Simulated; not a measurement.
ClF$_{3}$Ti···H$_{2}$O

The calculation's input:

```
crystal:
  periodic: [false, false, false]
  atoms:
    - { symbol: Ti, position_ang: [0.0, 0.0, 0.0] }
    - { symbol: O, position_ang: [0.0, 0.0, 2.27] }
    - { symbol: H, position_ang: [-0.9095, -0.2814, 2.6071] }
    - { symbol: F, position_ang: [1.7257, 0.0, -0.6094] }
    - { symbol: F, position_ang: [-0.8619, 1.4933, -0.6094] }
    - { symbol: Cl, position_ang: [-1.1163, -1.9339, -0.7892] }
    - { symbol: F, position_ang: [0.7926, -1.8595, 0.6716] }
    - { symbol: H, position_ang: [0.5195, -1.2189, 1.7956] }
basis:
  gaussian: { orbitals: def2-SVP }
hamiltonian:
  xc: pbe
relax:
  f_tol: 0.15
  max_steps: 25
  restrain:
    - { distance: [0, 6], at: 1.83, k: 30.0 }
    - { distance: [7, 1], at: 1.01, k: 30.0 }
    - { distance: [0, 1], at: 3.12, k: 30.0 }
    - { distance: [7, 6], at: 2.12, k: 30.0 }
output:
  orbitals: {}
```

Run with:

```sh
dft run input.yaml --threads 4 --pin off --max-ram 5120MiB --backend cpu --events-out ev --progress --plain --runs-dir out
```

The fields are those of the run's last geometry, not of the input's.

Not at a stationary point (largest force 1.2 eV/Å).

Method: RKS PBE/def2-SVP.

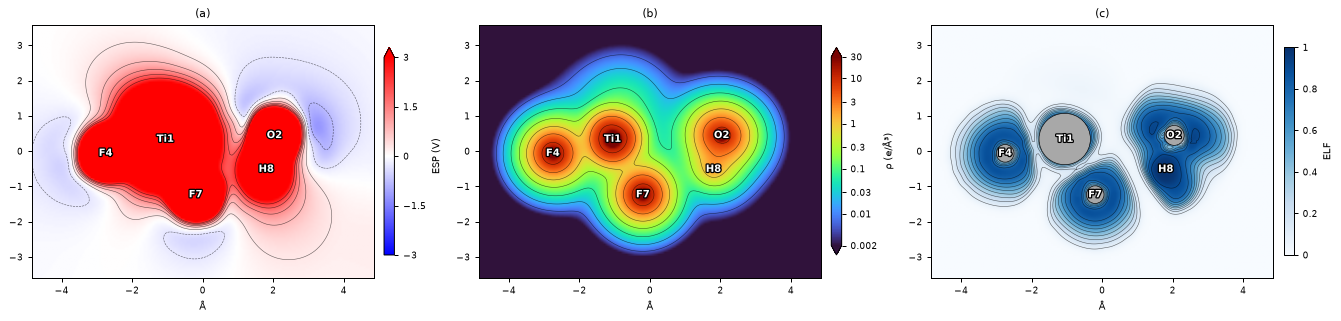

Figure 1. (a) molecular electrostatic potential; (b) electron density; (c) electron localisation function on the plane of atoms F4, Ti1 and F7. Grey discs cover the atomic cores in the ELF map.

**Interpret the plot.**

Atoms in the plane: Ti, O, F and H. Ti1···O2 (3.11 Å): the density falls to about 0.06 e/Å³ on the way; the ELF dips to about 0 between them. Ti–F (1.74 Å): ρ is about 1.1 e/Å³ halfway; the ELF peaks at about 0.80 in the valence shell of F, 0.5 Å from its nucleus, and drops to about 0.25 between the two atoms. O–H (0.99 Å): the density is about 3.5 e/Å³ at the midpoint; the ELF climbs to about 1 towards the hydrogen, as it does in any bond to H: an ordinary covalent bond to hydrogen. Ti–F (1.80 Å): the density is about 0.93 e/Å³ at the midpoint; the ELF peaks at about 0.85 in the valence shell of F, 0.5 Å from its nucleus, and drops to about 0.20 between the two atoms. The ELF also peaks beside O2, away from the bonds: lone-pair regions. Outside the dense part of the complex the potential is most negative (−1.2 V) near O2.

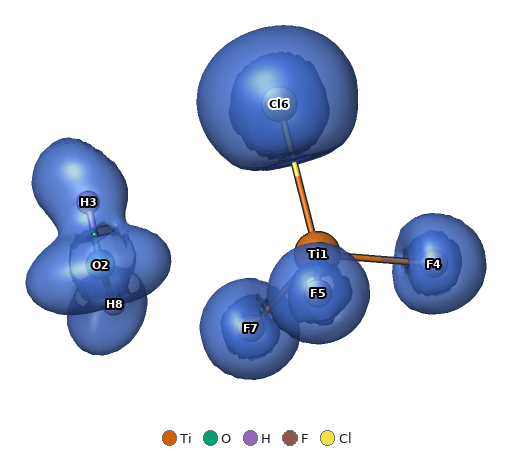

Figure 2. Isosurface of the electron localisation function at 0.8 (blue), seen across its widest extent. Core shells and regions of very low density are left out.

**Identify the bonds, lone pairs and shells in this picture.**

At this value the surface marks out one region wrapped around Cl (its valence shell), three regions wrapped around F (the valence shell of each) and one joined region spread over several atoms (H, O), in which their bonds and any lone pairs are merged.


 Ti–F (1.73 Å): the ELF peaks at about 0.85 in the valence shell of F, 0.5 Å from its nucleus, and drops to about 0.25 between the two atoms.

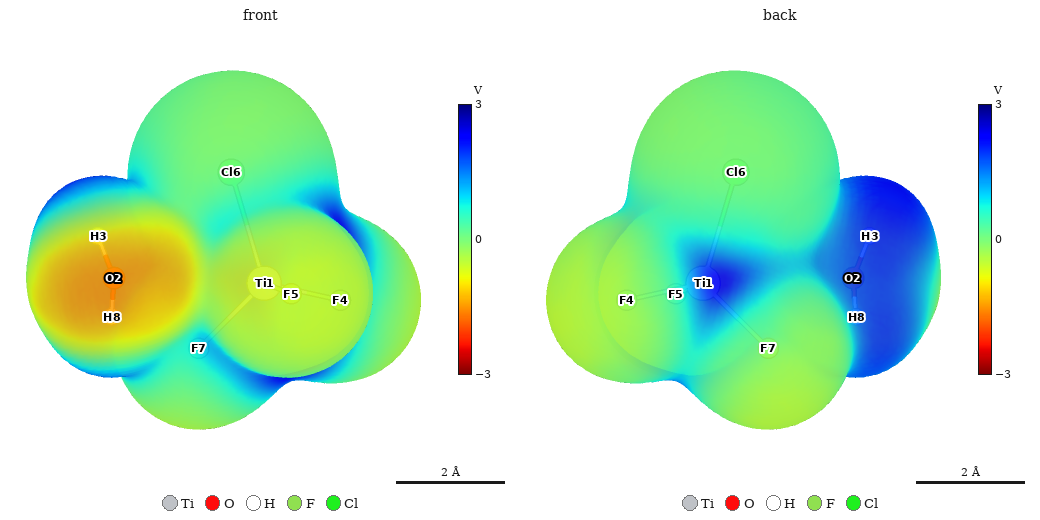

Figure 3. The molecular electrostatic potential painted on the density surface at 0.002 e/bohr³, seen from the front and from behind; red is negative and blue positive.

**Where is the surface potential most negative and most positive?**

The most negative region (about −1.5 V) lies over O2, the most positive (about +2.3 V) over Ti1 and H3. O2 is a likely acceptor of a hydrogen bond.

The PBE/def2-SVP relaxation behind this (8 atoms in its input) took 35 s of wall time on 4 threads of Arm Neoverse V1, with a peak memory of 0.19 GiB. The host was shared, so the time is rough. The program was a development build.
